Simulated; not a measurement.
# Run report: WSe$_{2}$, Wannier-function calculation

WSe$_{2}$ (slab, 6 atoms in the cell), computed with DFT, PBE, plane waves, PAW, no spin polarisation.

Some settings of this run were made unusual or wrong on purpose. The geometry comes from this level: r2scan-rvv10.

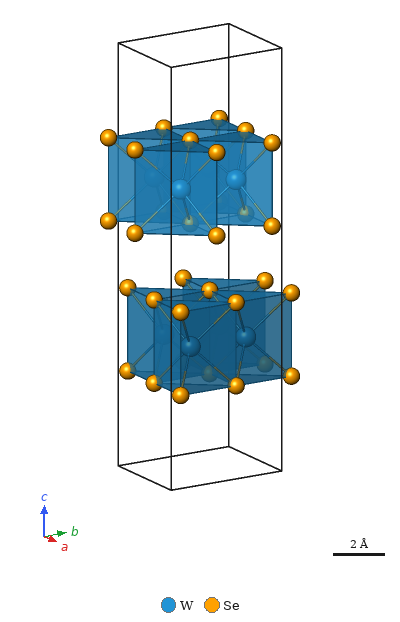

Figure 1. The structure (polyhedral view of the 2 × 2 repeat of the cell, with the vacuum cut short, seen slightly off an axis; polyhedra are completed across the faces of the cell).

Input file:
```yaml
crystal:
  lattice:
    - [3.2992631167, 0.0, 0.0]
    - [-1.6496315583, 2.8572456729, 0.0]
    - [0.0, 0.0, 44.8155508752]
  atoms:
    - { symbol: W, position: [0.3333333333, 0.6666666667, 0.2389426884] }
    - { symbol: Se, position: [0.6666666667, 0.3333333333, 0.2761149577] }
    - { symbol: Se, position: [0.6666666667, 0.3333333333, 0.2018039641] }
    - { symbol: W, position: [0.6666666667, 0.3333333333, 0.3858404383] }
    - { symbol: Se, position: [0.3333333333, 0.6666666667, 0.4229791626] }
    - { symbol: Se, position: [0.3333333333, 0.6666666667, 0.348668169] }
  periodic: [true, true, false]
kpoints:
  mp_grid: { grid: [9, 9, 1] }
  band_path:
    path:
      - [0, 0, 0]
      - [0.5, 0, 0]
      - [0.3333333333333, 0.3333333333333, 0]
      - [0, 0, 0]
    npoints: 10
hamiltonian:
  xc: pbe
scf:
  occupations: { method: fixed }
  n_extra_bands: 6
output:
  forces: false
  stress: false
  eigenvalues: true
  wannier:
    kmesh: [1, 1, 1]
    projections: [{ species: W, l: d, shell: 5 }]
    minimise: true
    write_hr: true
    conv_tol: 1.0e-08
    max_iter: 1000
```

File wannier.win:
```
! dft wannier90 interface
! projections by site (counted from 0) and shell: 0 5D, 3 5D
! states of the run's bands (counted from 1): combinations of 29-45
! their least projectability: 0.4948
num_bands = 10
num_wann  = 10
num_iter  = 2000
conv_tol = 1e-8
conv_window = 5
guiding_centres = true
write_hr = true

begin unit_cell_cart
Ang
       3.2992631167397084  -2.8867513181721433e-11                      0.0
      -1.6496315583448542       2.8572456728800453                      0.0
                      0.0                      0.0            44.8155508752
end unit_cell_cart

begin atoms_frac
W         0.3333333333333333       0.6666666666666666             0.2389426884
Se        0.6666666666666666       0.3333333333333333             0.2761149577
Se        0.6666666666666666       0.3333333333333333             0.2018039641
W         0.6666666666666666       0.3333333333333333             0.3858404383
Se        0.3333333333333333       0.6666666666666666             0.4229791626
Se        0.3333333333333333       0.6666666666666666              0.348668169
end atoms_frac

mp_grid = 1 1 1
```

Run on 4 threads of Arm Neoverse N1, 16 GiB of memory available, shared host.

Launched with:
```bash
dft run input.yaml --threads 4 --pin off --max-ram 5529MiB --backend cpu --events-out ev --progress --plain --runs-dir out
```

Log:
```
scf.n_extra_bands = 6 over 46 filled bands (N_el = 92.0): the run solves 52 bands
Engine: dft, aarch64-unknown-linux-gnu
Pseudopotentials: kind: paw
Pseudopotential: W, paw, valence charge 14, recommended cutoff 420 eV (normal), W.paw
Pseudopotential: Se, paw, valence charge 16, recommended cutoff 420 eV (normal), Se.paw
Functional definition: PBE
  parameter kappa = 0.804
  parameter beta = 0.06672455060314922
  exchange = pbe_x(kappa = kappa, mu = beta*pi^2/3)
  correlation = pbe_c(beta = beta)
Crystal: 6 atoms, lattice volume = 422.467 Å³
Basis set: ecut = 420 eV, 8429 PW (Γ)
Bands: 52, of which v1, the nominal top of the filled ones, is band 46 counted from 1 (45 counted from 0)
Symmetry: 12 space group operations
Space group: P-3m1 (ITA 164), of the structure as read, at distance tolerance 7.5e-5 Å
k-points: 12 of 81
Non-local potential: W, projectors of the file, l = 0: 3, l = 1: 2, l = 2: 2, l = 3: 1
Non-local potential: Se, projectors of the file, l = 0: 2, l = 1: 2, l = 2: 3, l = 3: 1
PAW form: soft (Blöchl's): semilocal exchange-correlation on the pseudo side does not see the compensation charge
PAW one-centre angular grid: W, 590 points (default); XC on 64 Gauss nodes
PAW one-centre angular grid: Se, 590 points (default); XC on 64 Gauss nodes
Initial density: superposition of atomic densities (neutral atoms: chi_scale 0, normalization atom), corrected by the library's trained network
Initial wavefunctions: pseudopotential atomic-orbital guess
Functional: x = pbe(κ = 0.804, μ = 0.2195149727645171), c = pbe(β = 0.06672455060314922)
SCF iter   1: F=—  HF=-42649.256825 eV  |F-HF|=—  |Δ(HF+E_count)|=         —  Δρ=2.52e-3  dr2=5.25e-2  ethr=1.77e-3  ⟨swp⟩=6.8  Hψ=2620  notcnv=0  defer=43
preconditioner: auto → Resta (q_TF=auto, 2.116 Å⁻¹)  ε∞=2.9  [insulator: Δε(μ)=1.449 eV  Ē_g=7.950 eV  n_scr=30 (ndim 8)  ℏωp=10.8 eV  f_vac=0.700  ε∞_Penn≈2.9  vacuum switching on, ρ_ref=4.6e-3 e/Å³]
SCF iter   2: F=—  HF=-42649.271095 eV  |F-HF|=—  |Δ(HF+E_count)|=   1.43e-2  Δρ=1.73e-3  dr2=6.47e-2  ethr=5.70e-5  ⟨swp⟩=4.2  Hψ=1484  notcnv=0  defer=48
SCF iter   3: F=—  HF=-42649.267624 eV  |F-HF|=—  |Δ(HF+E_count)|=   3.47e-3  Δρ=1.02e-3  dr2=2.91e-3  ethr=5.70e-5  ⟨swp⟩=3.4  Hψ=940  notcnv=0  defer=48
SCF iter   4: F=—  HF=-42649.270034 eV  |F-HF|=—  |Δ(HF+E_count)|=   2.41e-3  Δρ=2.41e-4  dr2=5.60e-4  ethr=3.16e-6  ⟨swp⟩=4.0  Hψ=1205  notcnv=0  defer=48
SCF iter   5: F=—  HF=-42649.270031 eV  |F-HF|=—  |Δ(HF+E_count)|=   2.53e-6  Δρ=6.14e-5  dr2=5.12e-5  ethr=6.09e-7  ⟨swp⟩=3.5  Hψ=976  notcnv=0  defer=48
SCF iter   6: F=—  HF=-42649.269832 eV  |F-HF|=—  |Δ(HF+E_count)|=   1.99e-4  Δρ=3.01e-5  dr2=4.75e-6  ethr=5.57e-8  ⟨swp⟩=3.8  Hψ=1060  notcnv=0  defer=48
SCF iter   7: F=—  HF=-42649.269836 eV  |F-HF|=—  |Δ(HF+E_count)|=   3.83e-6  Δρ=7.31e-6  dr2=4.60e-7  ethr=5.16e-9  ⟨swp⟩=3.8  Hψ=1480  notcnv=0  defer=47
SCF iter   8: F=-42649.269836 eV  HF=-42649.269836 eV  |F-HF|=5.31e-8  |Δ(HF+E_count)|=   1.73e-7  Δρ=2.23e-6  dr2=6.09e-8  ethr=1.09e-10  ⟨swp⟩=16.8  Hψ=3167  notcnv=0
SCF 1 converged in 8 iterations: F = -42649.269836 eV  dr2 = 6.09e-8
  greatest PAW one-centre occupation: 1.000 electrons in one spin orbital (limit 2), on the Se atom at site 5 (counted from 0), in its partial waves of l = 2
```

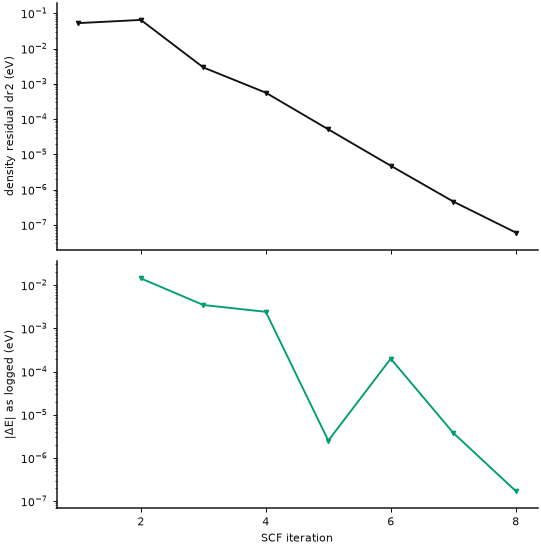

Figure 2. Convergence of the self-consistent field: density residual dr2 and size of the energy change against the SCF iteration. The residual falls almost steadily, with no more than small rises.

```
NSCF: frozen V_eff on 31 k-points
NSCF: frozen V_eff on 1 k-points
SCF converged after 8 iterations
Free energy (F): -42649.269836 eV
Harris-Foulkes:  -42649.269836 eV  (|F-HF|=5.31e-8)
Internal energy: -42649.269836 eV  (E = F + TS)
E sigma→0 (E₀):  -42649.269836 eV
Fermi energy:    -4.994739 eV
--- Per-component energies (eV) ---
  E_band       = -3315.191243
  E_kinetic    = 1378.968696
  E_local      = -584616.817590  (includes V_loc(G=0)·N_el)
  E_nonlocal   = -2379.794871
  E_hartree    = 291275.804625
  E_xc         = -952.852405
  E_vxc        = -873.245269  (∫ρ·V_xc dr)
  E_paw        = -24771.103472  (= ΣΔE_a)
  E_vpaw       = 624.139273  (= ΣTr[D̂ρ^β])
  E_aug_tail   = -0.002488  (compensation charges beyond the density's cutoff)
  E_ewald      = 277416.527669
  E_smearing   = -0.000000  (= −TS)
  E_closure    = -0.000000  (closes the sum)
  Σ components = -42649.269836   (vs F -42649.269836, Δ=0.00e0)
--- Band table (eV; the first three rows and the last of 12) ---
  k-point 0: bands = ["-79.0517", "-79.0517", "-52.6374", "-52.6374", "-52.6373", "-52.6373", "-52.6275", "-52.6275", "-52.6275", "-52.6275", "-52.6065", "-52.6065", "-52.6063", "-52.6063", "-52.5935", "-52.5933", "-52.5931", "-52.5931", "-52.5931", "-52.5931", "-52.5785", "-52.5785", "-43.3356", "-43.3355", "-43.2145", "-43.2145", "-43.2145", "-43.2145", "-19.9757", "-19.8744", "-18.7168", "-18.5499", "-11.5885", "-11.1063", "-7.7924", "-7.5005", "-7.5005", "-7.4937", "-7.4937", "-6.7336", "-6.3665", "-6.3665", "-6.3451", "-6.3451", "-5.5849", "-4.9947", "-2.1522", "-2.1522", "-2.1261", "-2.1261", "-1.9798", "-1.9798"]
  k-point 1: bands = ["-79.0505", "-79.0505", "-52.6374", "-52.6373", "-52.6369", "-52.6368", "-52.6275", "-52.6275", "-52.6270", "-52.6270", "-52.6067", "-52.6066", "-52.6065", "-52.6064", "-52.5933", "-52.5933", "-52.5932", "-52.5931", "-52.5931", "-52.5930", "-52.5783", "-52.5783", "-43.3299", "-43.3299", "-43.2416", "-43.2415", "-43.2207", "-43.2207", "-19.7925", "-19.6917", "-18.6222", "-18.4631", "-11.3569", "-10.8755", "-8.0580", "-8.0347", "-8.0194", "-7.3616", "-7.3260", "-7.3142", "-6.6669", "-6.6412", "-6.4088", "-6.1517", "-5.6111", "-5.2013", "-2.6277", "-2.5127", "-2.4754", "-2.3455", "-2.2314", "-2.1263"]
  k-point 2: bands = ["-79.0476", "-79.0476", "-52.6373", "-52.6373", "-52.6356", "-52.6355", "-52.6275", "-52.6275", "-52.6257", "-52.6257", "-52.6072", "-52.6070", "-52.6068", "-52.6066", "-52.5938", "-52.5938", "-52.5933", "-52.5933", "-52.5926", "-52.5924", "-52.5777", "-52.5777", "-43.3157", "-43.3157", "-43.3095", "-43.3095", "-43.2365", "-43.2365", "-19.2867", "-19.1897", "-18.3624", "-18.2267", "-10.7679", "-10.3116", "-9.1693", "-9.1143", "-8.6947", "-8.3422", "-7.2736", "-7.2408", "-6.8775", "-6.8502", "-6.8017", "-6.4431", "-5.9222", "-5.8472", "-3.2643", "-2.8842", "-2.6501", "-2.5425", "-2.4906", "-2.1307"]
  k-point 11: bands = ["-79.0405", "-79.0405", "-52.6353", "-52.6353", "-52.6346", "-52.6345", "-52.6253", "-52.6253", "-52.6247", "-52.6247", "-52.6081", "-52.6079", "-52.6074", "-52.6074", "-52.5946", "-52.5946", "-52.5941", "-52.5941", "-52.5911", "-52.5911", "-52.5762", "-52.5762", "-43.3862", "-43.3862", "-43.3594", "-43.3593", "-43.2815", "-43.2815", "-17.6498", "-17.6498", "-17.5255", "-17.5255", "-10.5601", "-10.4787", "-10.4003", "-10.4003", "-9.5493", "-9.4363", "-8.9311", "-8.9311", "-8.3871", "-8.3871", "-7.4262", "-7.4262", "-5.1658", "-5.0612", "-3.5164", "-3.5164", "-2.5191", "-1.9819", "-1.5960", "-1.5960"]
Wannier search: line search 1 of at most 1000: gauge-dependent spread (as the search counts it) 5.9003087 Å², largest recent change 7.6e-2 Å² and fall left 1.2e-4 Å² against conv_tol 1.0e-8 Å², 0 stops escaped
Wannier search: line search 100 of at most 1000: gauge-dependent spread (as the search counts it) 2.2688841 Å², largest recent change 6.9e-6 Å² and fall left 3.5e-8 Å² against conv_tol 1.0e-8 Å², 1 stop escaped
```

Outcome:

```tsv
quantity	value
outcome	converged
electrons treated	92
free energy	−42649.2698 eV
total spread of the Wannier functions	27.561 Å²
Fermi energy	−4.995 eV
gap on the k-point mesh	1.48 eV
wall time	16 s (CPU time 61 s)
peak memory	0.95 GiB
```

Some settings of this run were drawn to be unusual or wrong. It converged; results that depend on the unusual settings are not reference values.
